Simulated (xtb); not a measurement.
Frequency calculation, with input and output: CH$_{5}$ClGeO

- system: CH$_{5}$ClGeO, SMILES [OH][GeH2][CH2]Cl
- method: GFN1-xTB (xtb 6.7.1)

The geometry was optimised with GFN1-xTB.

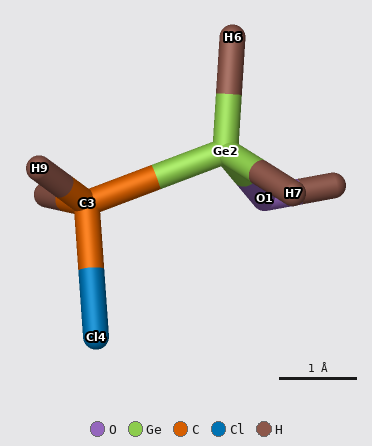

The structure (stick view, seen at a tilt; atoms are numbered from 1 in the order of the input). Sticks mark near contacts. Bond lengths as drawn: C–Cl 1.79 Å, C–Ge 1.95 Å, C–H 1.09 Å, Ge–H 1.48 to 1.49 Å, Ge–O 1.78 Å and H–O 0.96 Å.

## Input file (geom.xyz)
```
9
start
O     -1.230071     0.849603    -0.977224
Ge     0.376195     0.640595    -0.229211
C      0.090068    -0.953565     0.850768
Cl     0.074795    -2.346640    -0.270294
H     -1.363643     1.559647    -1.604556
H      0.690544     1.866356     0.556253
H      1.386938     0.439878    -1.295436
H     -0.874315    -0.916066     1.360559
H      0.849480    -1.139798     1.609149
```

## File xtb.inp
```
$symmetry
   desy=0.01
$end
```

Command:
```bash
xtb --hess --input xtb.inp --gfn 1 -- geom.xyz | tee geom.out
```

## Log
```
* xtb version 6.7.1
   ID    Z sym.   atoms
    1    8 O      1
    2   32 Ge     2
    3    6 C      3
    4   17 Cl     4
    5    1 H      5-9

           -------------------------------------------------
          |                Calculation Setup                |
           -------------------------------------------------

          program call               : xtb --hess --input xtb.inp --gfn 1 -- geom.xyz
          coordinate file            : geom.xyz
          omp threads                :                     1

           -------------------------------------------------
          |                 G F N 1 - x T B                 |
           -------------------------------------------------

      * Hamiltonian:
        H0-scaling (s, p, d)           1.850000    2.250000    2.000000
        zeta-weighting                 0.000000
      * Dispersion:
        s8                             2.400000
        a1                             0.630000
        a2                             5.000000
        s9                             0.000000
      * Repulsion:
        kExp                           1.500000
        rExp                           1.000000
      * Coulomb:
        alpha                          2.000000
        third order                    atomic
        anisotropic                    false
      * Halogen bond correction:
        rad-scale                      1.300000
        damping                        0.440000

          ...................................................
          :                      SETUP                      :
          :.................................................:
          :  # basis functions                  38          :
          :  # atomic orbitals                  36          :
          :  # shells                           20          :
          :  # electrons                        26          :
          :  # halogen bonds                     1          :
          :  max. iterations                   250          :
          :  Hamiltonian                  GFN1-xTB          :
          :  restarted?                      false          :
          :  GBSA solvation                  false          :
          :  PC potential                    false          :
          :  electronic temp.          300.0000000     K    :
          :  accuracy                    1.0000000          :
          :  -> integral cutoff          0.2500000E+02      :
          :  -> integral neglect         0.1000000E-07      :
          :  -> SCF convergence          0.1000000E-05 Eh   :
          :  -> wf. convergence          0.2000000E-04 e    :
          :  Broyden damping             0.4000000          :
          :  net charge                          0          :
          :  unpaired electrons                  0          :
          ...................................................

 iter      E             dE          RMSdq      gap      omega  full diag
   1    -15.4681574 -0.154682E+02  0.579E+00    6.13       0.0  T
   2    -15.4836666 -0.155092E-01  0.348E+00    5.40       1.0  T
   3    -15.4030890  0.805775E-01  0.250E+00    5.88       1.0  T
   4    -15.5161276 -0.113039E+00  0.253E-01    5.88       1.0  T
   5    -15.5166052 -0.477519E-03  0.892E-02    5.89       1.0  T
   6    -15.5166175 -0.123023E-04  0.198E-02    5.89       1.7  T
   7    -15.5166164  0.107464E-05  0.113E-02    5.89       2.9  T
   8    -15.5166176 -0.125328E-05  0.401E-03    5.89       8.3  T
   9    -15.5166178 -0.169426E-06  0.314E-03    5.89      10.6  T
  10    -15.5166180 -0.183379E-06  0.214E-04    5.89     155.4  T
  11    -15.5166180 -0.866315E-09  0.117E-05    5.89    2838.1  T
  12    -15.5166180 -0.133227E-12  0.990E-06    5.89    3366.1  T

   *** convergence criteria satisfied after 12 iterations ***

         #    Occupation            Energy/Eh            Energy/eV
      -------------------------------------------------------------
         1        2.0000           -0.9086128             -24.7246
       ...           ...                  ...                  ...
         7        2.0000           -0.5341488             -14.5349
         8        2.0000           -0.5189256             -14.1207
         9        2.0000           -0.5148963             -14.0110
        10        2.0000           -0.4889404             -13.3047
        11        2.0000           -0.4678942             -12.7320
        12        2.0000           -0.4531480             -12.3308
        13        2.0000           -0.4334803             -11.7956 (HOMO)
        14                         -0.2170666              -5.9067 (LUMO)
        15                         -0.2002606              -5.4494
        16                         -0.1778018              -4.8382
        17                         -0.1632422              -4.4420
        18                         -0.1541548              -4.1948
       ...                                ...                  ...
        36                          0.5781693              15.7328
      -------------------------------------------------------------
                  HL-Gap            0.2164137 Eh            5.8889 eV
             Fermi-level           -0.3252735 Eh           -8.8511 eV

 SCC (total)                   0 d,  0 h,  0 min,  0.015 sec
 SCC setup                      ...        0 min,  0.000 sec (  0.884%)
 Dispersion                     ...        0 min,  0.000 sec (  0.346%)
 classical contributions        ...        0 min,  0.000 sec (  0.227%)
 integral evaluation            ...        0 min,  0.003 sec ( 22.856%)
 iterations                     ...        0 min,  0.005 sec ( 31.799%)
 molecular gradient             ...        0 min,  0.006 sec ( 42.538%)
 printout                       ...        0 min,  0.000 sec (  1.263%)

         :::::::::::::::::::::::::::::::::::::::::::::::::::::
         ::                     SUMMARY                     ::
         :::::::::::::::::::::::::::::::::::::::::::::::::::::
         :: total energy             -15.431550840017 Eh    ::
         :: gradient norm              0.000080725899 Eh/a0 ::
         :: HOMO-LUMO gap              5.888916028284 eV    ::
         ::.................................................::
         :: SCC energy               -15.516617999427 Eh    ::
         :: -> electrostatic           0.060851179676 Eh    ::
         :: repulsion energy           0.087891173014 Eh    ::
         :: dispersion energy         -0.002824013604 Eh    ::
         :: halogen bond corr.         0.000000000000 Eh    ::
         :: add. restraining           0.000000000000 Eh    ::
         :: total charge               0.000000000000 e     ::
         :::::::::::::::::::::::::::::::::::::::::::::::::::::

           -------------------------------------------------
          |                Numerical Hessian                |
           -------------------------------------------------
step length          :   0.00500
SCC accuracy         :   0.30000
Hessian scale factor :   1.00000
frozen atoms in %    :   0.00000    0
RMS gradient         :   0.00008
estimated CPU  time      0.01 min

writing file <hessian>.

 projected vibrational frequencies (cm⁻¹)
eigval :       -0.00    -0.00     0.00     0.00     0.00     0.00
eigval :       60.97   151.18   202.59   240.69   463.53   551.19
eigval :      608.41   634.47   660.40   706.69   750.77   768.14
eigval :      840.73  1073.67  1153.49  1400.96  2169.27  2222.36
eigval :     2995.30  3028.11  3701.93
           -------------------------------------------------
          |                Property Printout                |
           -------------------------------------------------

    * Orbital Energies and Occupations

         #    Occupation            Energy/Eh            Energy/eV
      -------------------------------------------------------------
         1        2.0000           -0.9086128             -24.7246
         2        2.0000           -0.7517701             -20.4567
         3        2.0000           -0.6598112             -17.9544
         4        2.0000           -0.6241138             -16.9830
         5        2.0000           -0.5789667             -15.7545
         6        2.0000           -0.5445655             -14.8184
         7        2.0000           -0.5341488             -14.5349
         8        2.0000           -0.5189256             -14.1207
         9        2.0000           -0.5148963             -14.0110
        10        2.0000           -0.4889403             -13.3047
        11        2.0000           -0.4678941             -12.7320
        12        2.0000           -0.4531480             -12.3308
        13        2.0000           -0.4334803             -11.7956 (HOMO)
        14                         -0.2170666              -5.9067 (LUMO)
        15                         -0.2002604              -5.4494
        16                         -0.1778017              -4.8382
        17                         -0.1632420              -4.4420
        18                         -0.1541546              -4.1948
        19                         -0.1460377              -3.9739
        20                         -0.0944275              -2.5695
        21                         -0.0854185              -2.3244
        22                         -0.0716831              -1.9506
        23                         -0.0620404              -1.6882
        24                         -0.0409106              -1.1132
       ...                                ...                  ...
        36                          0.5781694              15.7328
      -------------------------------------------------------------
                  HL-Gap            0.2164137 Eh            5.8889 eV
             Fermi-level           -0.3252734 Eh           -8.8511 eV

  Mulliken/CM5 charges         n(s)   n(p)   n(d)
     1O    -0.57855 -0.78227   1.708  4.870  0.000
     2Ge    0.33557  0.20171   1.330  1.855  0.479
     3C    -0.00981 -0.09488   1.071  2.939  0.000
     4Cl   -0.08822 -0.09414   1.935  5.166 -0.013
     5H     0.34896  0.52439   0.651  0.000  0.000
     6H    -0.05306  0.01613   1.053  0.000  0.000
     7H    -0.04504  0.02563   1.045  0.000  0.000
     8H     0.05483  0.11215   0.945  0.000  0.000
     9H     0.03532  0.09129   0.965  0.000  0.000

Wiberg/Mayer (AO) data.
largest (>0.10) Wiberg bond orders for each atom

 ---------------------------------------------------------------------------
     #   Z sym  total        # sym  WBO       # sym  WBO       # sym  WBO
 ---------------------------------------------------------------------------
     1   8 O    2.114 --     2 Ge   1.162     5 H    0.862
     2  32 Ge   4.169 --     1 O    1.162     3 C    0.938     7 H    0.905
                             6 H    0.900     4 Cl   0.204
     3   6 C    3.909 --     9 H    0.974     8 H    0.961     4 Cl   0.940
                             2 Ge   0.938
     4  17 Cl   1.187 --     3 C    0.940     2 Ge   0.204
     5   1 H    0.881 --     1 O    0.862
     6   1 H    1.000 --     2 Ge   0.900
     7   1 H    1.001 --     2 Ge   0.905
     8   1 H    1.010 --     3 C    0.961
     9   1 H    1.013 --     3 C    0.974
 ---------------------------------------------------------------------------

Topologies differ in total number of bonds
Writing topology from bond orders to xtbtopo.mol

 dipole moment from electron density (au)
     X       Y       Z
   0.3648   0.8758   0.2596  total (Debye):    2.500

           -------------------------------------------------
          |               Frequency Printout                |
           -------------------------------------------------
 projected vibrational frequencies (cm⁻¹)
eigval :       -0.00    -0.00     0.00     0.00     0.00     0.00
eigval :       60.97   151.18   202.59   240.69   463.53   551.19
eigval :      608.41   634.47   660.40   706.69   750.77   768.14
eigval :      840.73  1073.67  1153.49  1400.96  2169.27  2222.36
eigval :     2995.30  3028.11  3701.93
 reduced masses (amu)
   1: 39.30   2: 31.46   3: 49.73   4: 47.24   5: 29.10   6: 44.06   7: 19.41   8: 28.65
Molecule has no symmetry elements
It seems to be the C1 point group
   9: 29.15  10:  2.16  11: 10.87  12: 26.28  13: 15.27  14:  3.23  15:  4.61  16:  4.71
  17:  4.25  18: 16.16  19:  1.67  20:  1.71  21:  3.35  22:  1.86  23:  1.97  24:  1.73
  25:  1.66  26:  1.92  27:  1.90
 IR intensities (km·mol⁻¹)
   1:  0.16   2:  0.20   3:  0.17   4:  0.11   5:  0.69   6:  1.32   7:  1.44   8:  2.55
   9:  9.44  10:253.69  11: 85.17  12:214.08  13: 63.28  14: 40.12  15: 27.91  16:254.20
  17:132.00  18: 20.25  19:143.86  20:  6.29  21:  6.73  22: 11.27  23:476.05  24:289.28
  25: 22.17  26: 24.52  27: 46.55
 Raman intensities (Ä⁴*amu⁻¹)
   1:  0.00   2:  0.00   3:  0.00   4:  0.00   5:  0.00   6:  0.00   7:  0.00   8:  0.00
   9:  0.00  10:  0.00  11:  0.00  12:  0.00  13:  0.00  14:  0.00  15:  0.00  16:  0.00
  17:  0.00  18:  0.00  19:  0.00  20:  0.00  21:  0.00  22:  0.00  23:  0.00  24:  0.00
  25:  0.00  26:  0.00  27:  0.00
 output can be read by thermo (or use thermo option).
 writing <g98.out> molden fake output.
 recommended (thermochemical) frequency scaling factor: 1.0
           -------------------------------------------------
          |             Thermodynamic Functions             |
           -------------------------------------------------

c1  symmetry found (for desy threshold:  0.10E-01) used in thermo

          ...................................................
          :                      SETUP                      :
          :.................................................:
          :  # frequencies                          21      :
          :  # imaginary freq.                       0      :
          :  linear?                             false      :
          :  only rotor calc.                    false      :
          :  symmetry                               c1      :
          :  rotational number                       1      :
          :  scaling factor                  1.0000000      :
          :  rotor cutoff                   50.0000000 cm⁻¹ :
          :  imag. cutoff                  -20.0000000 cm⁻¹ :
          :.................................................:

    mode    ω/cm⁻¹     T·S(HO)/kcal·mol⁻¹    T·S(FR)/kcal·mol⁻¹   T·S(vib)
   ------------------------------------------------------------------------
       1     60.97    -1.31949 ( 68.85%)    -0.99741 ( 31.15%)    -1.21918
       2    151.18    -0.79227 ( 98.82%)    -0.72861 (  1.18%)    -0.79151
       3    202.59    -0.62892 ( 99.63%)    -0.64194 (  0.37%)    -0.62897
       4    240.69    -0.53601 ( 99.81%)    -0.59091 (  0.19%)    -0.53611
   ------------------------------------------------------------------------

   temp. (K)  partition function   enthalpy   heat capacity  entropy
                                   cal/mol     cal/K/mol   cal/K/mol   J/K/mol
 298.15  VIB   27.6                 2380.372     16.017     14.236
         ROT  0.182E+06              888.752      2.981     27.046
         INT  0.500E+07             3269.124     18.998     41.281
         TR   0.162E+28             1481.254      4.968     40.726
         TOT                        4750.3784    23.9663    82.0075   343.1192

       T/K    H(0)-H(T)+PV         H(T)/Eh          T*S/Eh         G(T)/Eh
   ------------------------------------------------------------------------
    298.15    0.757021E-02    0.631230E-01    0.389644E-01    0.241586E-01
   ------------------------------------------------------------------------

         :::::::::::::::::::::::::::::::::::::::::::::::::::::
         ::                  THERMODYNAMIC                  ::
         :::::::::::::::::::::::::::::::::::::::::::::::::::::
         :: total free energy         -15.407392245417 Eh   ::
         ::.................................................::
         :: total energy              -15.431550840019 Eh   ::
         :: zero point energy           0.055552774089 Eh   ::
         :: G(RRHO) w/o ZPVE           -0.031394179487 Eh   ::
         :: G(RRHO) contrib.            0.024158594602 Eh   ::
         :::::::::::::::::::::::::::::::::::::::::::::::::::::

           -------------------------------------------------
          | TOTAL ENERGY              -15.431550840019 Eh   |
          | TOTAL ENTHALPY            -15.368427856113 Eh   |
          | TOTAL FREE ENERGY         -15.407392245417 Eh   |
          | GRADIENT NORM               0.000080705349 Eh/α |
          | HOMO-LUMO GAP               5.888916636955 eV   |
           -------------------------------------------------

------------------------------------------------------------------------
------------------------------------------------------------------------
 total:
 *  cpu-time:     0 d,  0 h,  0 min,  0.678 sec
 * ratio c/w:     1.000 speedup
 SCF:
 *  cpu-time:     0 d,  0 h,  0 min,  0.015 sec
 * ratio c/w:     0.999 speedup
 analytical hessian:
 *  cpu-time:     0 d,  0 h,  0 min,  0.655 sec
 * ratio c/w:     1.000 speedup
```

## File vibspectrum
```
$vibrational spectrum
#  mode     symmetry     wave number   IR intensity    selection rules
#                         cm**(-1)      (km*mol⁻¹)        IR
     1                      -0.00         0.00000          -
     2                      -0.00         0.00000          -
     3                       0.00         0.00000          -
     4                       0.00         0.00000          -
     5                       0.00         0.00000          -
     6                       0.00         0.00000          -
     7        a             60.97         1.43896         YES
     8        a            151.18         2.54628         YES
     9        a            202.59         9.44446         YES
    10        a            240.69       253.68667         YES
    11        a            463.53        85.16630         YES
    12        a            551.19       214.07870         YES
    13        a            608.41        63.28349         YES
    14        a            634.47        40.12068         YES
    15        a            660.40        27.90971         YES
    16        a            706.69       254.19626         YES
    17        a            750.77       131.99929         YES
    18        a            768.14        20.25174         YES
    19        a            840.73       143.86060         YES
    20        a           1073.67         6.28528         YES
    21        a           1153.49         6.72913         YES
    22        a           1400.96        11.26848         YES
    23        a           2169.27       476.04892         YES
    24        a           2222.36       289.27568         YES
    25        a           2995.30        22.17095         YES
    26        a           3028.11        24.51867         YES
    27        a           3701.93        46.54946         YES
$end
```

## Standard error
```
normal termination of xtb
```

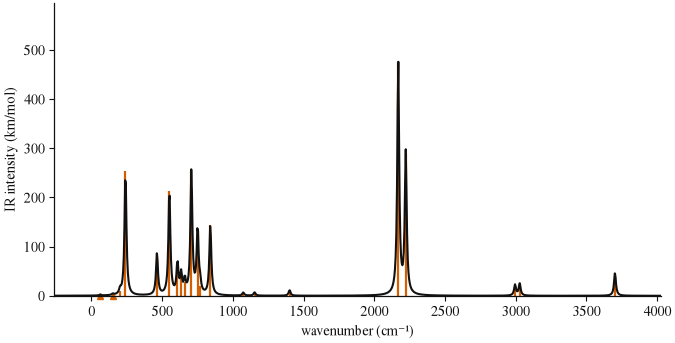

Harmonic infrared spectrum, unscaled: sticks (degenerate modes added up, dark ones marked on the axis) with a Lorentzian envelope of 16 cm⁻¹ full width, scaled to the tallest stick. 21 modes from 61 to 3702 cm⁻¹, none imaginary. The strongest line is at 2169 cm⁻¹ (476 km/mol).

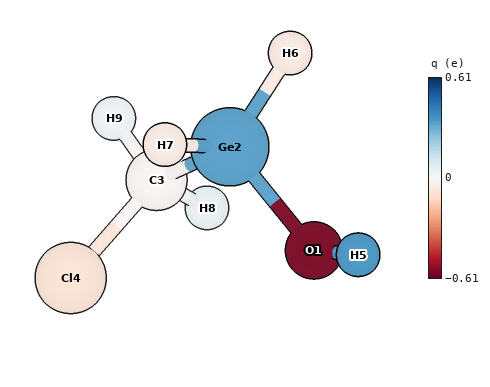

Mulliken charges, as the colour of each atom (ball-and-stick view, seen at a tilt; atoms are numbered from 1 in the order of the input). By element: O −0.58, Ge +0.34, C −0.01, Cl −0.09 and H −0.05 to +0.35 e.

## Summary

```csv
quantity,value
outcome,converged
electrons treated,26
total energy,−15.431551 hartree
dispersion energy,−0.002824 hartree
basis functions,38
HOMO,−11.80 eV
LUMO,−5.91 eV
zero-point energy,0.055553 hartree
dipole moment,2.50 D
"wavenumbers, lowest and highest",61 and 3702 cm⁻¹
hardware,"1 thread of Intel Xeon @ 2.70GHz, 189 GiB of memory available, shared host"
wall time,0.71 s
peak memory,0.071 GiB
```

## Notes

Settings chosen away from the usual ones: method = gfn1-xtb; task = frequencies; x = {"symmetry_threshold": 0.01}; geo = {"prev": "A"}.
